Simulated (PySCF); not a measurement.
# What a change does: NMR shielding calculation on C4H8OSi2

System: C4H8OSi2, SMILES C#C[SiH2]O[SiH2]C=C.
Method of the first run: GIAO PBE0/def2-SVP NMR shielding, non-relativistic, gas phase (PySCF 2.14.0).

The geometry comes from this level: GFN2-xTB. Text and figures count atoms from 1; the logs count them from 0 in places.

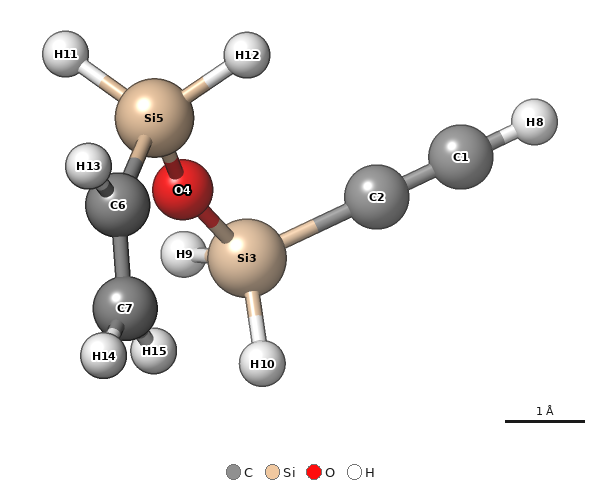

Fig. 1: The structure (ball-and-stick view, seen at a tilt; atoms are numbered from 1 in the order of the input).

## Input file, the first run
```
{"job": {"kind": "nmr", "xc": "PBE0", "basis": "def2-SVP", "pop": true}, "charge": 0, "multiplicity": 1}
C      3.723537     0.192789     0.925519
C      2.626473    -0.277650     1.067495
Si     0.933648    -1.000697     1.280441
O      0.107019    -0.835648    -0.102983
Si    -0.470782    -0.234635    -1.492003
C     -2.053106     0.725270    -1.147070
C     -2.536161     0.996696     0.055365
H      4.684468     0.603908     0.800847
H      1.017627    -2.442695     1.507867
H      0.224079    -0.256109     2.323701
H     -0.732193    -1.411778    -2.322161
H      0.549223     0.647255    -2.064578
H     -2.599795     1.082202    -2.012382
H     -3.447402     1.556071     0.210148
H     -2.031050     0.663013     0.947880
```

The first line tells a small driver script what to run in PySCF; the rest is the geometry in Å.

Launched with:
```bash
OMP_NUM_THREADS=1 python <driver script> task.json out
```

Hardware: 1 CPU thread, shared host.

## Output (the first run)
```
coarse grid: 13640 points
cycle   1  E = -810.3129123566  dE =  6.806e-01  |g| = 7.832e-01  |ddm| = 4.015e+00
cycle   2  E = -810.1498665047  dE =  1.630e-01  |g| = 1.198e+00  |ddm| = 1.763e+00
cycle   3  E = -810.4350646878  dE = -2.852e-01  |g| = 1.410e-01  |ddm| = 1.180e+00
cycle   4  E = -810.4393487347  dE = -4.284e-03  |g| = 5.075e-02  |ddm| = 1.712e-01
cycle   5  E = -810.4397134085  dE = -3.647e-04  |g| = 3.734e-02  |ddm| = 6.371e-02
cycle   6  E = -810.4400713096  dE = -3.579e-04  |g| = 3.069e-03  |ddm| = 2.937e-02
cycle   7  E = -810.4400735443  dE = -2.235e-06  |g| = 1.288e-03  |ddm| = 4.319e-03
final grid: 122872 points
cycle   8  E = -810.5530715058  dE = -1.429e-05  |g| = 8.341e-03  |ddm| = 2.164e-02
cycle   9  E = -810.5530557991  dE =  1.571e-05  |g| = 1.214e-02  |ddm| = 1.732e-02
cycle  10  E = -810.5530874530  dE = -3.165e-05  |g| = 1.305e-03  |ddm| = 1.029e-02
cycle  11  E = -810.5530878674  dE = -4.144e-07  |g| = 1.824e-04  |ddm| = 1.238e-03
cycle  12  E = -810.5530878713  dE = -3.839e-09  |g| = 1.520e-04  |ddm| = 2.858e-04
cycle  13  E = -810.5530878770  dE = -5.755e-09  |g| = 2.736e-05  |ddm| = 1.262e-04
cycle  14  E = -810.5530878772  dE = -1.546e-10  |g| = 1.452e-05  |ddm| = 3.695e-05
converged SCF energy = -810.5530878772

GIAO shielding tensors (ppm)
atom      isotropic    diamagn.    paramagn.     s11        s22        s33       span
  0 C      101.778     258.668    -156.890     26.794     30.025    248.515    221.721
  1 C      114.508     265.698    -151.191     24.553     31.125    287.844    263.291
  2 Si     469.007     882.361    -413.354    433.390    455.378    518.253     84.862
  3 O      322.932     394.604     -71.672    263.157    332.723    372.915    109.758
  4 Si     447.229     883.701    -436.472    406.210    439.045    496.431     90.222
  5 C       63.002     257.517    -194.516    -41.561     51.576    178.990    220.551
  6 C       62.639     253.830    -191.191    -55.415     58.661    184.671    240.086
  7 H       29.988      33.790      -3.802     25.177     25.268     39.519     14.342
  8 H       26.531      28.372      -1.842     23.036     24.940     31.617      8.581
  9 H       26.427      30.589      -4.162     22.492     25.736     31.054      8.562
 10 H       26.484      30.011      -3.526     22.703     25.040     31.709      9.006
 11 H       26.332      31.872      -5.539     22.613     25.684     30.700      8.088
 12 H       25.733      28.616      -2.883     24.113     25.745     27.342      3.229
 13 H       25.375      28.257      -2.882     22.635     25.172     28.318      5.683
 14 H       25.655      35.609      -9.954     22.915     24.468     29.581      6.666
```

For the second run the input was changed thus:
```diff
-"basis": "def2-SVP"
-"pop": true
+"basis": "pcSseg-1"
```

What does this change do to the results?

The total energy of the second run is 197.7 kcal/mol lower, which measures the change of settings and not a stability. The HOMO goes from −7.90 to −7.96 eV. The LUMO goes from −0.28 to −0.44 eV. Of all shieldings, the largest change is that of Si3, by −65.4 ppm. The number of SCF iterations is the same. The basis functions go from 146 to 173.

## Output (the second run)
```
coarse grid: 13640 points
cycle   1  E = -810.6804124187  dE =  7.197e-01  |g| = 8.350e-01  |ddm| = 3.631e+00
cycle   2  E = -810.5058485407  dE =  1.746e-01  |g| = 1.267e+00  |ddm| = 1.706e+00
cycle   3  E = -810.8094703396  dE = -3.036e-01  |g| = 1.560e-01  |ddm| = 1.171e+00
cycle   4  E = -810.8143827749  dE = -4.912e-03  |g| = 5.054e-02  |ddm| = 1.623e-01
cycle   5  E = -810.8147000112  dE = -3.172e-04  |g| = 3.838e-02  |ddm| = 5.704e-02
cycle   6  E = -810.8150655092  dE = -3.655e-04  |g| = 3.509e-03  |ddm| = 2.554e-02
cycle   7  E = -810.8150682370  dE = -2.728e-06  |g| = 1.363e-03  |ddm| = 4.271e-03
final grid: 122872 points
cycle   8  E = -810.8680780581  dE = -1.818e-05  |g| = 9.488e-03  |ddm| = 2.471e-02
cycle   9  E = -810.8680585484  dE =  1.951e-05  |g| = 1.389e-02  |ddm| = 1.679e-02
cycle  10  E = -810.8680964963  dE = -3.795e-05  |g| = 1.428e-03  |ddm| = 1.008e-02
cycle  11  E = -810.8680969430  dE = -4.468e-07  |g| = 2.311e-04  |ddm| = 1.218e-03
cycle  12  E = -810.8680969497  dE = -6.701e-09  |g| = 1.719e-04  |ddm| = 2.931e-04
cycle  13  E = -810.8680969570  dE = -7.253e-09  |g| = 3.529e-05  |ddm| = 1.298e-04
cycle  14  E = -810.8680969572  dE = -2.394e-10  |g| = 1.537e-05  |ddm| = 3.672e-05
converged SCF energy = -810.8680969572

GIAO shielding tensors (ppm)
atom      isotropic    diamagn.    paramagn.     s11        s22        s33       span
  0 C       84.165     260.794    -176.630      0.868      5.290    246.335    245.467
  1 C       98.105     260.253    -162.149     -0.931      6.581    288.664    289.595
  2 Si     403.635     880.100    -476.466    362.681    390.832    457.392     94.711
  3 O      317.592     400.139     -82.546    251.350    328.436    372.992    121.642
  4 Si     385.073     881.488    -496.414    343.135    372.191    439.894     96.760
  5 C       43.821     263.287    -219.466    -69.761     35.652    165.571    235.332
  6 C       44.803     255.178    -210.375    -82.543     44.255    172.698    255.241
  7 H       29.690      33.166      -3.476     24.837     24.893     39.341     14.505
  8 H       26.455      27.779      -1.323     22.915     24.881     31.570      8.655
  9 H       26.337      29.908      -3.571     22.439     25.585     30.985      8.546
 10 H       26.405      29.383      -2.977     22.664     24.944     31.608      8.944
 11 H       26.265      30.938      -4.673     22.634     25.571     30.591      7.957
 12 H       25.494      29.037      -3.543     23.923     25.577     26.983      3.060
 13 H       25.117      28.234      -3.117     22.437     24.738     28.176      5.740
 14 H       25.388      34.349      -8.961     22.716     24.192     29.255      6.539
```

## The two runs side by side

| quantity | the first run | the second run |
| --- | --- | --- |
| outcome | converged | converged |
| total energy (hartree) | −810.553088 | −810.868097 |
| HOMO (eV) | −7.90 | −7.96 |
| LUMO (eV) | −0.28 | −0.44 |
| dipole moment (D) | 0.70 | 0.69 |
| shielding of C1 (ppm) | 101.8 | 84.2 |
| shielding of C2 (ppm) | 114.5 | 98.1 |
| shielding of Si3 (ppm) | 469.0 | 403.6 |
| shielding of O4 (ppm) | 322.9 | 317.6 |
| shielding of Si5 (ppm) | 447.2 | 385.1 |
| shielding of C6 (ppm) | 63.0 | 43.8 |
| shielding of C7 (ppm) | 62.6 | 44.8 |
| SCF iterations | 14 | 14 |
| basis functions | 146 | 173 |
| wall time (shared host) | 47 s | 57 s |

Hardware for the timed runs behind this: one thread of Intel Xeon at 2.5 GHz. The machines were shared with other jobs.
